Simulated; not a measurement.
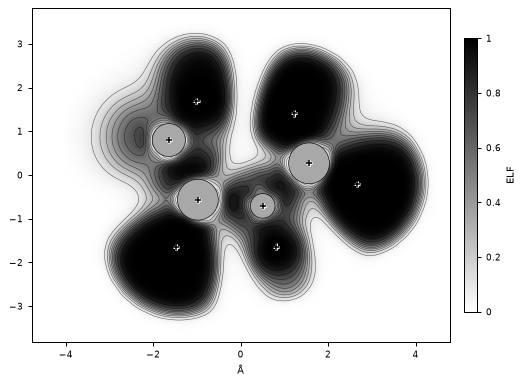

The ELF on a plane through atoms (crosses mark nuclei in the plane; grey discs cover the cores).

These are results of an electronic-structure code, isolated molecule in a Gaussian basis; Kohn-Sham density functional theory, functional PBE0, not measurements.

Candidates:
A. C3H6ClLi (SMILES C[C+](C)[Li-][Cl])
B. C2H3PSn
C. CH7B2O (SMILES B[OH+]BC) (charge +1)

Which candidate gave the map?

Answer. Candidate C: CH7B2O on the plane of atoms C1, B3 and H8, which holds C, B, O and H. B–O (1.44 Å): the ELF peaks at about 0.90 between the atoms (a polar covalent bond). C–B (1.52 Å): the ELF peaks at about 1 between the atoms; localised, covalent bonding.

Run times: 3 timed runs behind this (inputs of 7 to 11 atoms) took 7.8 to 12 s of wall time each, on one thread of Arm Neoverse V2. The hosts were shared, and the program was a development build.
